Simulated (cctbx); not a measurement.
# Bonding in the diffraction of CaCl₂

CaCl₂, tetragonal, space group P4₂/mnm (No. 136), with a = 6.430 Å and c = 4.227 Å. Static structure factors of the conventional cell, from a PBE density from GPAW (a 450 eV cutoff and 3 × 3 × 5 k-points), are set against those of free spherical atoms at the same places. The cell and the atoms were relaxed with PBE first. The right panel gives the relative changes of the structure factors for X-rays and for electrons, without the weakest reflections.

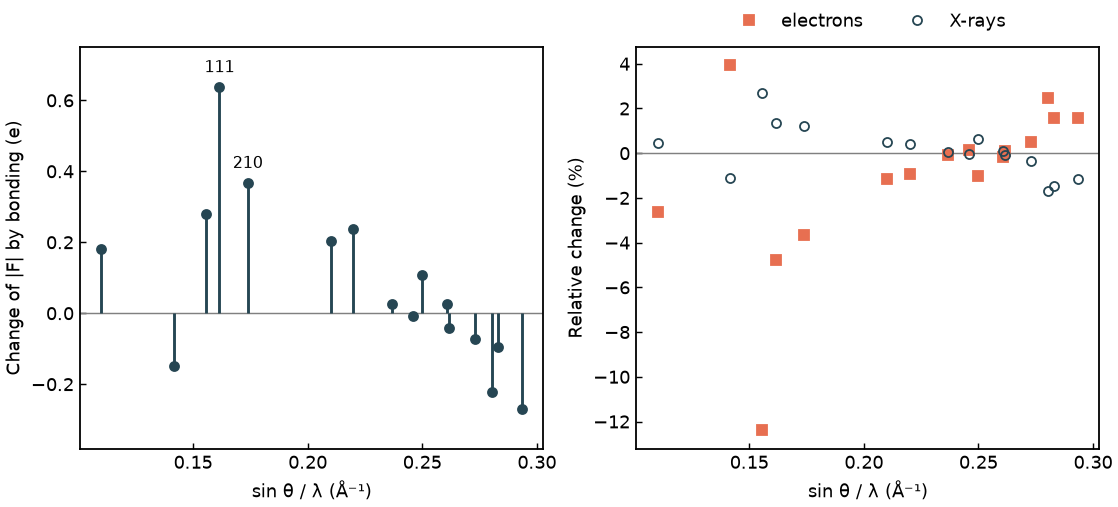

Among the reflections shown the largest change is on 111: |F| goes from 46.95 to 47.59 e, a change of +1.4 %. Electrons feel the nuclei and the electrons together, and at low angles the two nearly cancel, so the same change of density weighs more: for electrons the structure factor of 200 changes by −12.4 %, for X-rays by 2.7 %.

Whether CaCl₂ takes this structure at room conditions isn't tested here.

Unless a measurement is named, the values are calculated.

Measured cost of this study's runs, whether or not they are used above (CaCl2), on shared hosts:

| program | run | level | atoms | k-mesh | cutoff | hardware | wall time |
| --- | --- | --- | --- | --- | --- | --- | --- |
| GPAW | SCF and density | PBE | 6 | 5×3×3 | 450 eV | 4 MPI ranks of AMD EPYC 9B45 (Zen 5) | 5.5 s |
| cctbx | structure factors | – | – | – | – | 1 thread of AMD EPYC 9B45 (Zen 5) | 0.19 s |

Each time is that of one step. Some steps read the files of earlier runs, which need not all be listed here.
